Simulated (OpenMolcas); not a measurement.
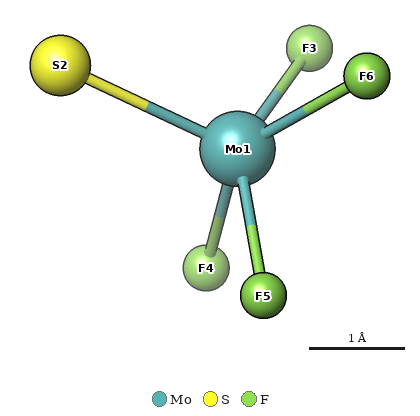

**Figure 1.** The input geometry (ball-and-stick view, seen at a tilt; atoms are numbered from 1 in the order of the input). Sticks mark near contacts. Bond lengths as drawn: F–Mo 1.91 to 1.92 Å and Mo–S 2.15 Å.

## Single-point calculation of MoSF4 (charge −1) (part 1 of 3)

- system: MoSF4, charge −1, multiplicity 4
- method: CASPT2/ANO-R1, sfX2C (OpenMolcas 26.06)

The geometry is that of the parent species in another charge or spin state. The geometry comes from this level: GFN2-xTB.

### Log
```
--- Start Module: gateway ---

                                              &GATEWAY

                       available to each process: 1.9 GB of memory, 1 thread

++    Symmetry information:
      ---------------------

                    Character Table for C1

                             E
                    a        1  x, y, xy, Rz, z, xz, Ry, yz, Rx, I
--

++    Basis set information:
      ----------------------

      Basis set label: MO.ANO-R...6S4P3D1F.

      Electronic valence basis set:
      ------------------
      Associated Effective Charge  42.000000 au
      Associated Actual Charge     42.000000 au
      Nuclear Model: Finite nucleus - Gaussian distribution
        Gaussian exponent, Xi/bohr**(-2):  2.14585E+08

      Shell  nPrim  nBasis  Cartesian Spherical Contaminant
         s      23       6        X
         p      16       4        X
         d      12       3                 X
         f       6       1                 X

      Basis set label: S.ANO-R...4S3P1D.

      Electronic valence basis set:
      ------------------
      Associated Effective Charge  16.000000 au
      Associated Actual Charge     16.000000 au
      Nuclear Model: Finite nucleus - Gaussian distribution
        Gaussian exponent, Xi/bohr**(-2):  4.04080E+08

      Shell  nPrim  nBasis  Cartesian Spherical Contaminant
         s      17       4        X
         p      11       3        X
         d       7       1                 X

      Basis set label: F.ANO-R...3S2P1D.

      Electronic valence basis set:
      ------------------
      Associated Effective Charge   9.000000 au
      Associated Actual Charge      9.000000 au
      Nuclear Model: Finite nucleus - Gaussian distribution
        Gaussian exponent, Xi/bohr**(-2):  5.35469E+08

      Shell  nPrim  nBasis  Cartesian Spherical Contaminant
         s      13       3        X
         p       8       2        X
         d       4       1                 X
--

++    Molecular structure info:
      -------------------------

                    ************************************************
                    **** Cartesian Coordinates / bohr, angstrom ****
                    ************************************************

     Center  Label                x              y              z                     x              y              z
        1      MO1             -0.000850      -0.000454       0.072036             -0.000450      -0.000240       0.038120
        2      S2               0.010299      -0.015590       4.139143              0.005450      -0.008250       2.190340
        3      F3               3.437582       0.027136      -1.059267              1.819090       0.014360      -0.560540
        4      F4              -0.025776       3.443024      -1.040256             -0.013640       1.821970      -0.550480
        5      F5              -3.440152      -0.017348      -1.046304             -1.820450      -0.009180      -0.553680
        6      F6               0.018916      -3.436750      -1.065371              0.010010      -1.818650      -0.563770

                    ***************************************
                    *    InterNuclear Distances / bohr    *
                    ***************************************

               1 MO1           2 S2            3 F3            4 F4            5 F5            6 F6
    1 MO1      0.000000
    2 S2       4.067150        0.000000
    3 F3       3.619865        6.226681        0.000000
    4 F4       3.618751        6.228121        4.864514        0.000000
    5 F5       3.616596        6.228521        6.877890        4.861294        0.000000
    6 F6       3.619699        6.228272        4.866809        6.879966        4.863932        0.000000

                    *******************************************
                    *    InterNuclear Distances / angstrom    *
                    *******************************************

               1 MO1           2 S2            3 F3            4 F4            5 F5            6 F6
    1 MO1      0.000000
    2 S2       2.152243        0.000000
    3 F3       1.915550        3.295018        0.000000
    4 F4       1.914960        3.295780        2.574190        0.000000
    5 F5       1.913820        3.295991        3.639623        2.572486        0.000000
    6 F6       1.915462        3.295860        2.575404        3.640721        2.573882        0.000000
--

            Nuclear Potential Energy            765.69994539 au

--- Stop Module: gateway /rc=_RC_ALL_IS_WELL_ ---
--- Module gateway spent 4 seconds ---

--- Start Module: seward ---

                                              &SEWARD

                       available to each process: 1.9 GB of memory, 1 thread

               SEWARD will generate:
                  Multipole Moment integrals up to order  2
                  Kinetic Energy integrals
                  Nuclear Attraction integrals (finite nuclei - Gaussian type)
                  One-Electron Hamiltonian integrals
                  Velocity integrals
                  Relativistic X2C integrals
                  Orbital angular momentum around (  0.0003  -0.0012   0.2885 )
                  Velocity quadrupole around (  0.0003  -0.0012   0.2885 )
                  Atomic mean-field integrals
                  RI decomposed two-electron repulsion integrals stored Cholesky style
                   - acCD auxiliary basis
                   - CD Threshold:   1.00E-04

                   Integrals are discarded if absolute value <: 1.00E-14
                   Integral cutoff threshold is set to       <: 1.00E-16

            Nuclear Potential Energy            765.69994539 au

      Basis set specifications :
      Symmetry species         a
      Basis functions          114

--- Stop Module: seward /rc=_RC_ALL_IS_WELL_ ---
--- Module seward spent 5 seconds ---

--- Start Module: rasscf ---

                                              &RASSCF

                       available to each process: 1.9 GB of memory, 1 thread

      Header of the ONEINT file:
      --------------------------

      OrdInt status: non-squared

      Cartesian coordinates in angstrom:
      -----------------------------------------------------
      No.  Label        X            Y            Z
      -----------------------------------------------------
       1   MO1       -0.00045000  -0.00024000   0.03812000
       2   S2         0.00545000  -0.00825000   2.19034000
       3   F3         1.81909000   0.01436000  -0.56054000
       4   F4        -0.01364000   1.82197000  -0.55048000
       5   F5        -1.82045000  -0.00918000  -0.55368000
       6   F6         0.01001000  -1.81865000  -0.56377000
      -----------------------------------------------------
      Nuclear repulsion energy =  765.69994539

++    Wave function specifications:
      -----------------------------

      Number of closed shell electrons          88
      Number of electrons in active shells       7
      Max number of holes in RAS1 space          0
      Max nr of electrons in RAS3 space          0
      Number of inactive orbitals               44
      Number of active orbitals                  8
      Number of secondary orbitals              62
      Spin quantum number                      1.5
      State symmetry                             1
--

++    Orbital specifications:
      -----------------------

      Symmetry species                           1
                                                 a
      Frozen orbitals                            0
      Inactive orbitals                         44
      Active orbitals                            8
      RAS1 orbitals                              0
      RAS2 orbitals                              8
      RAS3 orbitals                              0
      Secondary orbitals                        62
      Deleted orbitals                           0
      Number of basis functions                114
--

++    CI expansion specifications:
      ----------------------------

      Number of CSFs                          1344
      Number of determinants                  1568
      Number of root(s) required                 1
      Root chosen for geometry opt.              1
      CI root used                               1

      highest root included in the CI            1
      max. size of the explicit Hamiltonian    200
--

++    Optimization specifications:
      ----------------------------

      RASSCF algorithm: LK RI/DF
      Maximum number of macro iterations       200
      Maximum number of SX iterations          100
      Threshold for RASSCF energy            1.000E-08
      Threshold for max MO rotation          1.000E-01
      Threshold for max BLB element          1.000E-04
      Level shift parameter                  5.000E-01
      Make Quasi-Newton update
--

      The MO-coefficients are taken from the file:
      step2.RasOrb
      Title: RASSCF average (pseudo-natural) orbitals

      Total molecular charge   -1.00

      ************************************************************************************************************************
      *                                            Wave function control section                                             *
      ************************************************************************************************************************

                                         RASSCF iterations: Energy and convergence statistics
                                         ----------------------------------------------------

          iter iter root      energy       change     param      element    value   shift minimum  type update hh:mm:ss
 Nr of preliminary CI iterations:   4
      Total energies have been shifted. Add                -4000.00 au
        1   1   10    1  -843.26450542    0.00E+00   3.43E-02   44  67 1  3.99E-02*  0.52   0.00    SX    NO    0:00:00
        2   3   19    1  -843.27309657   -8.59E-03* -2.18E-02   44  51 1  1.64E-02*  0.51   0.00    SX    NO    0:00:00
        3   1   14    1  -843.27441258   -1.32E-03*  1.25E-02   44  51 1  9.42E-03*  0.51   0.00    SX    NO    0:00:00
        4   6   13    1  -843.27486694   -4.54E-04* -7.73E-03   44  51 1  6.60E-03*  0.50   0.00    SX    NO    0:00:00
        5   5   12    1  -843.27503083   -1.64E-04* -1.06E-02   44  51 1  4.27E-03*  0.50   2.46    LS   YES    0:00:00
        6   6   12    1  -843.27513511   -1.04E-04*  7.92E-03   25  79 1 -2.24E-03*  0.50   1.22    QN   YES    0:00:00
        7   6   12    1  -843.27518582   -5.07E-05*  2.46E-02   46  62 1  1.29E-03*  0.49   1.42    QN   YES    0:00:00
        8   7   12    1  -843.27528578   -1.00E-04*  2.05E-02   44  51 1 -1.82E-03*  0.48   1.07    QN   YES    0:00:00
        9   6   13    1  -843.27535085   -6.51E-05*  1.39E-01*  44  51 1 -2.15E-03*  0.47   1.42    QN   YES    0:00:00
       10   8   15    1  -843.27529329    5.76E-05*  4.83E-02   25  79 1  8.95E-03*  0.46   0.57    QN   YES    0:00:00
       11   7   13    1  -843.27550433   -2.11E-04*  5.48E-02   25  81 1 -3.62E-03*  0.46   2.50    LS   YES    0:00:00
       12   7   13    1  -843.27546628    3.81E-05*  3.76E-02   25  81 1 -6.60E-03*  0.47   0.47    QN   YES    0:00:00
       13   7   13    1  -843.27555205   -8.58E-05* -2.46E-02   44  51 1 -1.42E-03*  0.47   1.21    QN   YES    0:00:00
       14   6   13    1  -843.27560127   -4.92E-05* -1.13E-01*  25  81 1 -1.71E-03*  0.46   1.93    QN   YES    0:00:00
       15   8   14    1  -843.27571464   -1.13E-04*  7.61E-03   46  62 1 -2.57E-03*  0.45   0.87    QN   YES    0:00:00
       16   5   14    1  -843.27577594   -6.13E-05*  1.08E-02   25  79 1 -2.45E-03*  0.45   2.50    LS   YES    0:00:00
       17   6   14    1  -843.27580256   -2.66E-05* -5.26E-02   25  79 1 -3.10E-03*  0.46   0.87    QN   YES    0:00:00
       18   7   15    1  -843.27587777   -7.52E-05* -1.43E-01*  25  79 1 -1.61E-03*  0.45   2.50    QN   YES    0:00:00
       19   8   16    1  -843.27607135   -1.94E-04* -1.56E-01*  44  51 1  1.45E-03*  0.44   1.46    QN   YES    0:00:00
       20   7   17    1  -843.27624790   -1.77E-04* -1.03E-01*  44  67 1 -1.97E-03*  0.44   1.21    QN   YES    0:00:00
       21   6   18    1  -843.27644626   -1.98E-04* -1.48E-01*  44  67 1 -2.16E-03*  0.43   1.72    QN   YES    0:00:00
       22   6   18    1  -843.27683145   -3.85E-04*  1.05E-01*  25  81 1  3.79E-03*  0.43   1.44    QN   YES    0:00:00
       23   5   18    1  -843.27726664   -4.35E-04*  1.10E-01*  44  51 1 -5.39E-03*  0.43   1.66    QN   YES    0:00:00
       24   5   17    1  -843.27776646   -5.00E-04* -8.78E-02   44  51 1 -7.25E-03*  0.43   1.71    QN   YES    0:00:00
       25   5   17    1  -843.27815184   -3.85E-04* -5.42E-02   44  51 1 -4.98E-03*  0.43   1.75    QN   YES    0:00:00
       26   5   15    1  -843.27842082   -2.69E-04*  2.32E-02   25  79 1  3.55E-03*  0.44   1.57    QN   YES    0:00:00
       27   5   15    1  -843.27857666   -1.56E-04* -3.09E-02   25  81 1  2.48E-03*  0.44   1.43    QN   YES    0:00:00
       28   6   15    1  -843.27865109   -7.44E-05* -3.99E-02   25  81 1  1.16E-03*  0.45   1.06    QN   YES    0:00:00
       29   6   14    1  -843.27870625   -5.52E-05*  1.23E-02   44  51 1  1.49E-03*  0.45   1.25    QN   YES    0:00:00
       30   6   14    1  -843.27876043   -5.42E-05*  2.15E-02   46  62 1 -1.19E-03*  0.45   1.88    QN   YES    0:00:00
       31   8   14    1  -843.27884975   -8.93E-05*  1.40E-02   46  62 1 -1.28E-03*  0.46   1.24    QN   YES    0:00:00
       32   7   14    1  -843.27890168   -5.19E-05*  1.65E-02   44  51 1 -1.56E-03*  0.47   1.29    QN   YES    0:00:00
       33   8   14    1  -843.27894980   -4.81E-05* -1.24E-02   44  51 1 -1.09E-03*  0.48   1.07    QN   YES    0:00:00
       34   6   13    1  -843.27897710   -2.73E-05* -1.56E-02   25  81 1  2.62E-03*  0.48   1.53    QN   YES    0:00:00
       35   7   13    1  -843.27900004   -2.29E-05* -4.35E-03   25  79 1  1.44E-03*  0.49   0.84    QN   YES    0:00:00
       36   6   13    1  -843.27901360   -1.36E-05*  1.36E-02   25  81 1  2.42E-03*  0.48   1.55    QN   YES    0:00:00
       37   6   13    1  -843.27903173   -1.81E-05*  1.08E-02   25  81 1  1.03E-03*  0.48   1.15    QN   YES    0:00:00
       38   6   13    1  -843.27904607   -1.43E-05*  3.10E-02   25  79 1  5.26E-04*  0.49   1.74    QN   YES    0:00:00
       39   7   13    1  -843.27907145   -2.54E-05* -1.34E-02   44  51 1 -6.39E-04*  0.49   1.10    QN   YES    0:00:00
       40   6   12    1  -843.27908224   -1.08E-05* -7.78E-02   27  78 1  7.06E-04*  0.49   1.50    QN   YES    0:00:00
       41   8   13    1  -843.27909229   -1.01E-05* -3.81E-02   25  79 1 -2.36E-03*  0.48   0.65    QN   YES    0:00:00
       42   7   12    1  -843.27910472   -1.24E-05* -9.32E-03   27  78 1  2.96E-03*  0.48   0.66    QN   YES    0:00:00
       43   6   12    1  -843.27911247   -7.74E-06* -1.34E-02   25  81 1 -6.09E-04*  0.48   2.50    LS   YES    0:00:00
       44   6   12    1  -843.27911973   -7.27E-06*  2.24E-02   25  79 1 -4.89E-04*  0.48   1.11    QN   YES    0:00:00
       45   7   12    1  -843.27912754   -7.80E-06*  1.12E-02   25  79 1 -8.38E-04*  0.47   1.10    QN   YES    0:00:00
       46   6   12    1  -843.27913241   -4.88E-06*  3.48E-02   25  81 1 -5.59E-04*  0.47   1.27    QN   YES    0:00:00
       47   7   12    1  -843.27913798   -5.57E-06* -1.28E-02   27  78 1 -1.17E-03*  0.47   0.83    QN   YES    0:00:00
       48   7   11    1  -843.27913784    1.43E-07* -5.10E-03   25  77 1  1.20E-03*  0.47   0.42    LS   YES    0:00:00
       49   7   12    1  -843.27913821   -3.71E-07* -1.95E-03   25  81 1 -6.39E-04*  0.47   0.69    QN   YES    0:00:00
       50   6   11    1  -843.27913966   -1.46E-06* -1.07E-02   25  77 1  3.99E-04*  0.47   1.61    QN   YES    0:00:00
       51   7   11    1  -843.27914156   -1.90E-06* -4.46E-03   44  61 1 -9.62E-05   0.47   1.09    QN   YES    0:00:00
       52   6   11    1  -843.27914228   -7.18E-07*  2.71E-02   25  77 1  3.27E-04*  0.47   1.55    QN   YES    0:00:00
       53   8   12    1  -843.27914250   -2.18E-07*  1.06E-02   25  81 1  7.58E-04*  0.47   0.60    LS   YES    0:00:00
       54   7   12    1  -843.27914341   -9.10E-07*  6.87E-04   27  78 1  7.75E-04*  0.47   0.80    QN   YES    0:00:00
       55   3   11    1  -843.27914399   -5.77E-07*  1.02E-03   25  79 1  3.40E-04*  0.47   2.50    LS   YES    0:00:00
       56   4   11    1  -843.27914449   -5.01E-07* -3.34E-03   25  79 1  2.65E-04*  0.47   1.48    QN   YES    0:00:00
       57   6   10    1  -843.27914505   -5.59E-07*  3.91E-03   25  81 1  1.11E-04*  0.47   1.24    QN   YES    0:00:00
       58   6   10    1  -843.27914556   -5.18E-07*  6.83E-03   25  81 1  9.89E-05   0.47   1.29    QN   YES    0:00:00
       59   7   10    1  -843.27914622   -6.59E-07*  5.77E-04   25  77 1 -2.00E-04*  0.48   1.01    QN   YES    0:00:00
       60   3   10    1  -843.27914633   -1.04E-07*  6.56E-03   27  78 1  1.32E-04*  0.48   2.50    QN   YES    0:00:00
       61   7   11    1  -843.27914598    3.47E-07*  2.76E-03   25  77 1 -1.41E-04*  0.48   0.39    LS   YES    0:00:00
       62   6   10    1  -843.27914644   -4.54E-07*  1.08E-03   27  78 1  2.29E-04*  0.48   1.58    QN   YES    0:00:00
```

The OpenMolcas run behind this (6 atoms in its input) needed 45 s of wall time on one thread of AMD EPYC 9R45 (Zen 5). Command: `pymolcas step7.inp > step7.log`. The host was shared with other jobs, which can slow a run.
